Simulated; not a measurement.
# Group exchange: C2H3N + CH6OSi → C2H4Si + CH5NO

Species: C2H3N `C#CN`, singlet; CH6OSi `CO[SiH3]`, singlet; C2H4Si `C#C[SiH3]`, singlet; CH5NO `CON`, singlet. The partners trade NH2 for SiH3: C–NH2 and O–SiH3 bonds give way to C–SiH3 and O–NH2.

Shapes, held fixed at every level: PBE0-D4/def2-TZVP. Flexible molecules stand in one conformer, not always the lowest. Programs: an electronic-structure code. The zero-point and thermal change to 298 K, harmonic and unscaled (PBE0-D4/def2-TZVP), is +0.7 kJ/mol.

```csv
level,kind,ΔH(298 K) (kJ/mol),less CCSD(T)/CBS estimate,core time (sum over the molecules)
SPW92/def2-TZVPP,LDA,+220.8,+12.3,5.6 s
r2SCAN0-D4/def2-TZVPP,global hybrid,+221.1,+12.6,18 s
wB97M-V/def2-TZVPP,range-separated hybrid,+211.0,+2.5,41 s
CCSD(T)/def2-SVP,coupled cluster or CI,+195.9,-12.6,8.5 s
CCSD(T)/def2-TZVPP,coupled cluster or CI,+204.6,-3.9,1.8 min
CCSD/def2-TZVPP,coupled cluster or CI,+208.9,+0.4,–
CCSD(T)/CBS estimate,coupled cluster or CI,+208.5,0.0,8.6 min
```

The highest level, CCSD(T)/CBS estimate, gives ΔH(298 K) = +208.5 kJ/mol; the levels span +195.9 to +221.1. The column of differences is taken from that level and isn't an error. No measured value is set beside it here. The CBS estimate extrapolates MP2 from def2-TZVPP and def2-QZVPP and adds CCSD(T) − MP2 in the triple-zeta set, cores frozen. Core time is wall time times threads, on shared x86 and Arm servers, and rough.

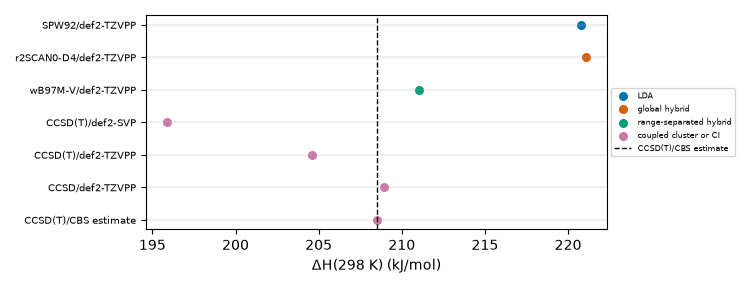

The values of the table, level by level.

Cost: 24 of the runs behind this (inputs of 6 to 9 atoms) needed 0.3 to 80 s of wall time each (median 2.8 s), on 2 threads of AMD EPYC 7R13 (where recorded), plus one NVIDIA H100 GPU for one of the runs. Of these: CCSD(T)/def2-SVP single point (4 runs), 0.4 to 1.7 s each on 2 threads; PBE0-D4/def2-TZVP vibrational analysis (4 runs), 15 to 80 s each on 2 threads. Each time covers all that its run computed. Some hosts and some GPUs were shared with other jobs. The program was a development build.
